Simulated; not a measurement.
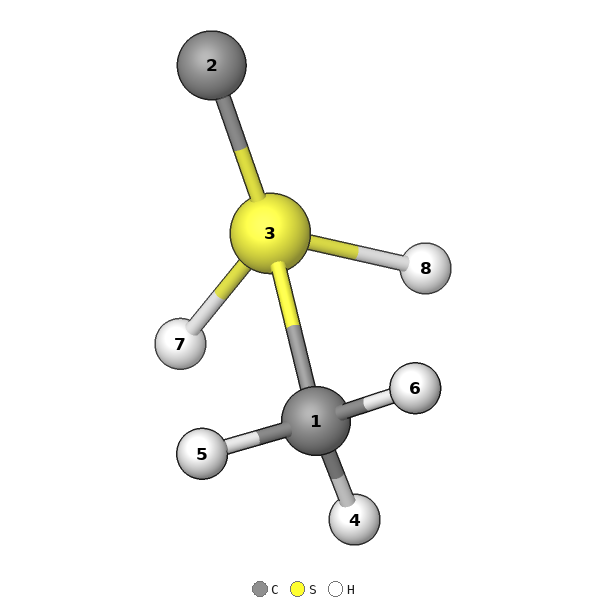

Charge −1, singlet. Computed geometry: PBE0-D4/def2-TZVPD optimisation. No frequency run is at hand to confirm it as a minimum.

Estimate the angles S3–C1–H4, S3–C1–H5, H4–C1–H5, H5–C1–H6, C1–S3–C2, C1–S3–H7, C2–S3–H7, H7–S3–H8.

```json
{"angle": "S3–C1–H4", "degrees": "107.1"}
{"angle": "S3–C1–H5", "degrees": "107.5"}
{"angle": "H4–C1–H5", "degrees": "112.0"}
{"angle": "H5–C1–H6", "degrees": "110.7"}
{"angle": "C1–S3–C2", "degrees": "124.2"}
{"angle": "C1–S3–H7", "degrees": "88.1"}
{"angle": "C2–S3–H7", "degrees": "128.0"}
{"angle": "H7–S3–H8", "degrees": "87.4"}
```

Timing: the PBE0-D4/def2-TZVPD run behind this (8 atoms in its input) needed 25 s (wall time) on 2 threads of Arm Neoverse V1. The host was shared with other jobs. The program was a development build.
